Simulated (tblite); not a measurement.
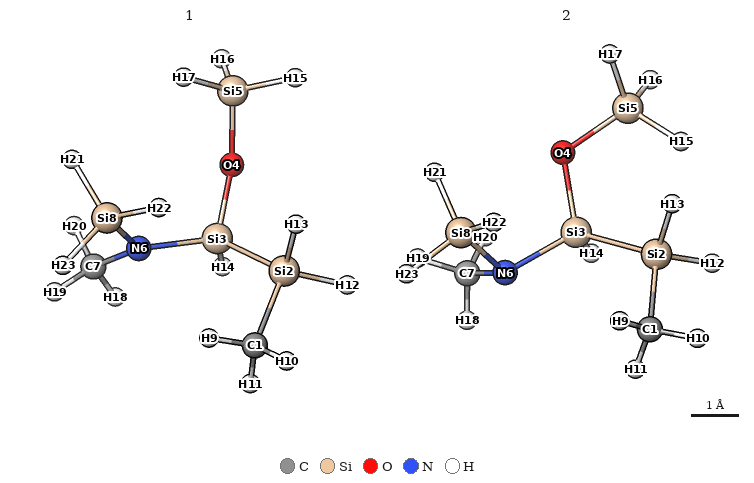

Two geometries of C₂H₁₅NOSi₄, drawn at one scale. One is the start of a relaxation, the other its converged end. The picture is a ball-and-stick view, seen at a tilt.

All numbers below come from GFN2-xTB geometry optimisation, gas phase in tblite 0.8.0. 

Question: Which of the two is the end point?

Answer: Structure 1 is the relaxed one. The atom that moves furthest after the best rigid fit is H15 (1.40 Å). Largest moves by element: H 1.40 Å, O 1.08 Å, N 0.58 Å, Si 0.58 Å, C 0.52 Å. Among the contacts that change: Si2–Si5 3.380 → 4.305 Å, Si2–Si3 2.174 → 2.296 Å, Si3–O4 1.726 → 1.631 Å, O4–Si5 1.690 → 1.616 Å. Among the angles between lasting bonds that change: Si3–O4–Si5 114.0° → 153.5°, Si3–N6–C7 106.1° → 119.2°, Si2–Si3–H14 107.7° → 119.3°. Among other motions, groups turn about O4–Si5 by about 110°, Si3–O4 by about 100°. The energy falls by 1.585 eV in 163 geometry steps.

Time and hardware: the GFN2-xTB geometry optimisation behind this (23 atoms in its input) took 2.1 s (wall time) on one thread of Arm Neoverse V1, with a peak memory of 0.18 GiB. The host was shared, so the time is rough.
